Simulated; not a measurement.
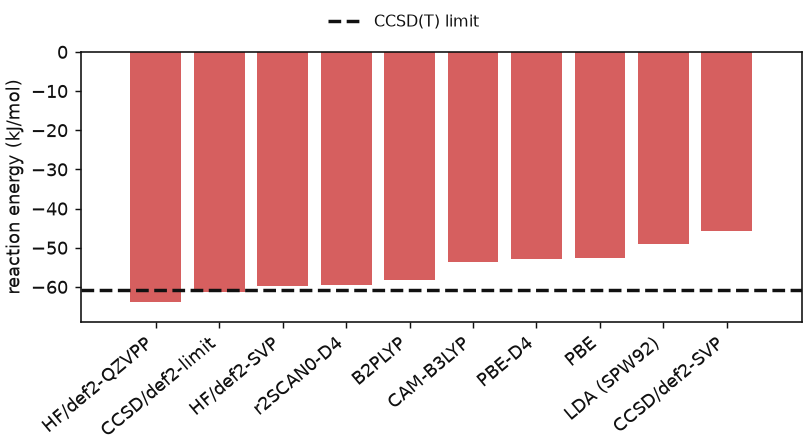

Electronic reaction energy of CH₅BFNOSi (OC1(F)NB1[SiH3]) + H₂Te ([TeH2]) → SiH₄Te ([SiH3][TeH]) + CH₃BFNO (OC1(F)BN1) (SMILES in brackets) at several levels (functionals in def2-TZVPP unless a basis is named), isolated molecules at PBE0-D4 triple-zeta geometries, minima by their frequencies, no zero-point or thermal terms. The line is frozen-core CCSD(T) at the basis limit (MP2 extrapolated from triple and quadruple zeta, plus CCSD(T) less MP2 in a smaller set). B2PLYP holds a correlation term that converges slowly with the basis, so part of the distance to the limit is basis error. No dispersion term is added to B2PLYP, CAM-B3LYP and PBE. The distance of HF/def2-SVP and CCSD/def2-SVP to the limit includes basis error. Core potentials past Kr. The limit lies 8.1 kJ/mol from CCSD(T)/def2-TZVPP, so the line itself is uncertain by a part of that.

Question: What range do the values span, the line included?

Answer: From −63.9 kJ/mol (HF/def2-QZVPP) to −45.7 kJ/mol (CCSD/def2-SVP).

Question: Give the values.

Answer:
```csv
level,kJ/mol,less CCSD(T) limit
HF/def2-QZVPP,−63.9,−3.1
CCSD/def2-limit,−61.3,−0.6
HF/def2-SVP,−59.8,0.9
r2SCAN0-D4,−59.5,1.2
B2PLYP,−58.2,2.6
CAM-B3LYP,−53.7,7.1
PBE-D4,−52.8,7.9
PBE,−52.6,8.1
LDA (SPW92),−49.1,11.7
CCSD/def2-SVP,−45.7,15.0
CCSD(T) limit,−60.7,0.0
```

Known limits of this run: outer-core shells are correlated without core-valence functions, which makes the correlated values less sure; spin-orbit coupling is left out, and with Te it can shift these values.
